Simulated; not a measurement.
A series of calculations on SnH6SO2

Part 1: Relaxation

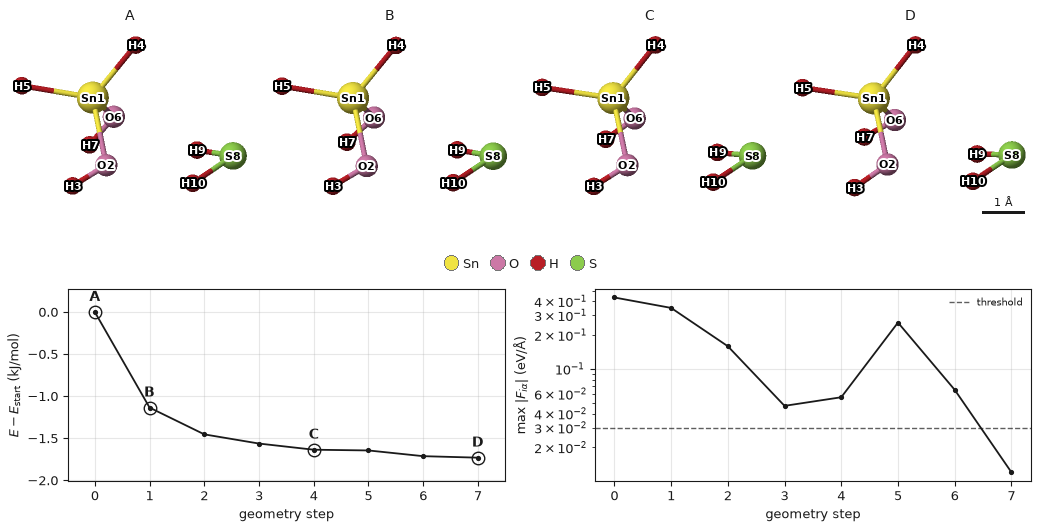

Frames of a relaxation of SnH6SO2, marked on the history of the run. The picture is a ball-and-stick view, seen from a free direction.

The run was meant to prepare an end point of a later path (reaction) calculation, from a guessed geometry; whether the relaxed structure still is that end point isn't judged here.

Theory: RKS PBE0/def2-SVP. Set-up: no spin polarisation; force threshold 0.03 eV/Å; at most 50 steps.

Describe the path.

The energy falls by 1.73 kJ/mol in 7 geometry steps. Largest force component: 0.43 eV/Å at the start, 0.012 eV/Å at the end. The atom that moves furthest after the best rigid fit is H7 (0.24 Å). Largest moves by element: H 0.24 Å, O 0.08 Å, S 0.05 Å, Sn 0.03 Å. Some distances before and after: Sn1–S8 3.640 → 3.575 Å, S8–H10 1.380 → 1.355 Å, Sn1–O2 1.974 → 1.995 Å. Among other motions, groups turn about Sn1–O6 by about 20°. The run took 27 s on 2 threads of Arm Neoverse V1, on a shared host, peak memory 0.23 GiB. From step 0 to 1: H7 moves most (0.10 Å), energy −1.13 kJ/mol. From step 1 to 4: H7 moves most (0.08 Å), energy −0.50 kJ/mol. From step 4 to 7: H7 moves most (0.07 Å), energy −0.09 kJ/mol.

```csv
step,"E − E(0), kJ/mol","largest force component, eV/Å"
0,0.00,0.4333
1,-1.13,0.3499
2,-1.45,0.1594
3,-1.56,0.0469
4,-1.64,0.0560
5,-1.64,0.2590
6,-1.71,0.0653
7,-1.73,0.0120
```

Limits of the set-up: the start holds two separate molecules, 2.2 Å apart at their closest, whose relative position is a soft coordinate and is computed without a dispersion correction.

Part 2: Relaxation

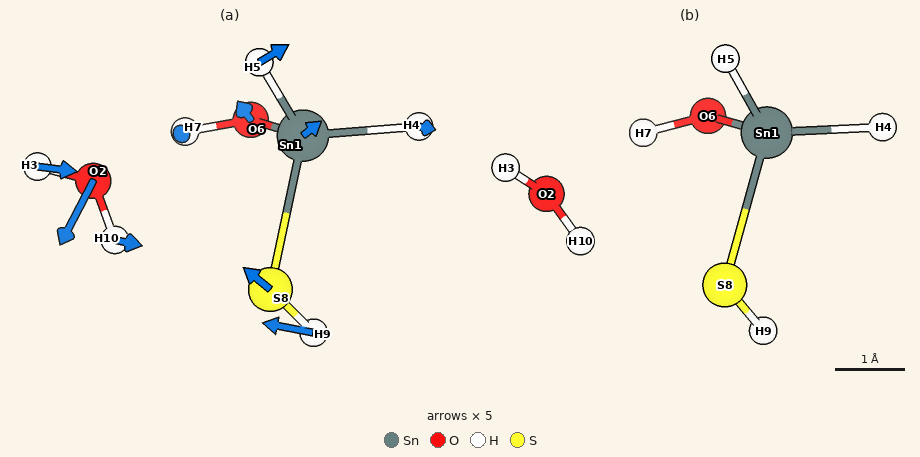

The structure of SnH₆SO₂ before (left) and after (right) a relaxation, at one scale. The blue arrows give the displacements, 5 times their true length.

Style: ball-and-stick. Shown at a tilt.

The run was meant to prepare an end point of a later path (reaction) calculation, from a guessed geometry; whether the relaxed structure still is that end point isn't judged here.

Theory: RKS PBE0/def2-SVP. (no spin polarisation; force threshold 0.03 eV/Å; at most 50 steps)

What changed between the two?

Over 7 accepted moves (9 points after the start) the energy falls by 2.70 kJ/mol. The largest force component goes from 0.52 to 0.025 eV/Å. The line search rejected the trial steps at points 1, 5 of the run, counted from 0. O2 moves most after the best rigid fit: 0.26 Å. By element the largest moves are O 0.26 Å, H 0.15 Å, S 0.11 Å, Sn 0.07 Å. Near-neighbour distances that change, for instance: Sn1–O2 3.162 → 3.398 Å, Sn1–S8 2.443 → 2.454 Å, O2–H10 0.984 → 0.973 Å. Bond angles that change, for instance: O6–Sn1–S8 111.0° → 108.7°, H4–Sn1–S8 108.3° → 110.4°.

Part 3: Path

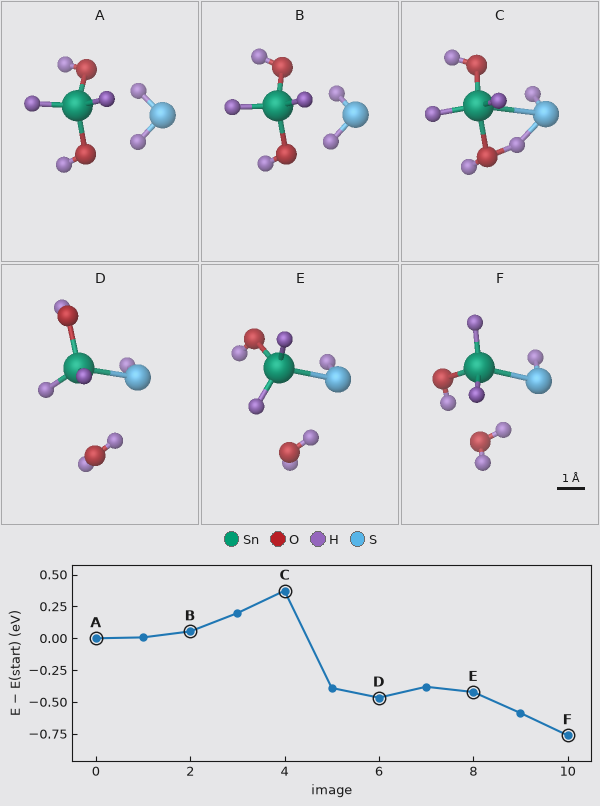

NEB run on SnH6SO2. Images are numbered from 0 (start) to 10 (end). Frames A to F are images 0, 2, 4, 6, 8, 10. A ball-and-stick model, seen at a tilt.

The calculation used RKS PBE0/def2-SVP. Run with 9 movable images; climbing image; force threshold 0.03 eV/Å; iteration limit 57; starting path through a guess of the saddle point.

**What happens along the path, and what is the barrier?**

The highest point, image 4, lies 0.37 eV above the start and 1.13 eV above the end; the end is at −0.76 eV relative to the start. The profile has 2 maxima (images 4, 7) with a dip at image 6 (−0.47 eV), so the process runs in steps. The path has more than one stage, and so few images may leave a stage unresolved. Breaking: H–S (1.36 → 2.46 Å), O–Sn (2.00 → 3.40 Å). Forming: H–O (2.19 → 0.97 Å), S–Sn (3.57 → 2.45 Å). The band converged in 51 iterations. The largest component of the band force went from 32 to 0.024 eV/Å. The climbing image converged on the top of the path. Its vibrational analysis gives one imaginary mode (878i cm⁻¹), as a transition state must have.

Cost: 24 min on 2 threads of Arm Neoverse V1 (shared host), peak memory 0.27 GiB.
